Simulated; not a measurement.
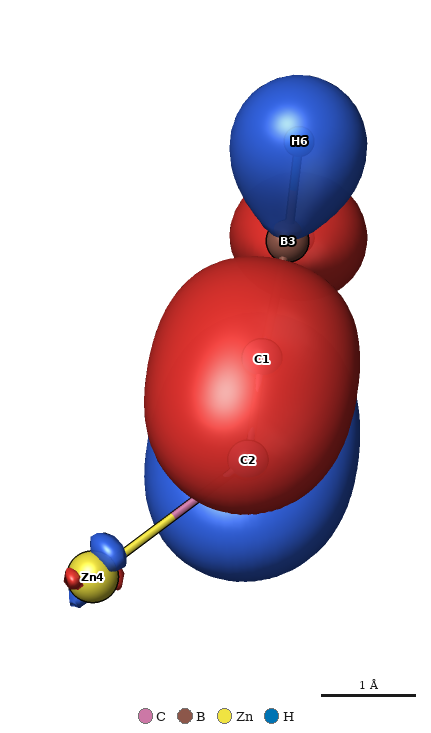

Figure 1: C2H2BZn (charge −1). The HOMO−1 at ±0.1 Å⁻³ᐟ² (blue and red are the two phases), seen at an oblique angle.

Geometry: B3LYP-D3(BJ)/def2-SVPD.

All numbers below come from isolated molecule in a Gaussian basis; Kohn-Sham density functional theory, functional PBE0.

```xyz
6

C     2.1518   -0.1406    0.2090
C     3.1967    0.0308    0.8895
B     0.8731   -0.3350   -0.5073
Zn    5.3530    0.1551    0.5384
H     0.2356    0.6017   -0.9494
H     0.3956   -1.4401   -0.6800
```

> Describe this orbital and give its energy.

By Hirshfeld shares it lies mainly on C2 (about 45 %), C1 (about 35 %) and B3 (about 5 %); π-bonding across C2–C1. Its energy is −2.61 eV.

The run behind this (6 atoms in its input) took 4.2 s of wall time on 2 threads of Intel Xeon at 2.7 GHz. The host was shared, so the time is rough. The program was a development build.
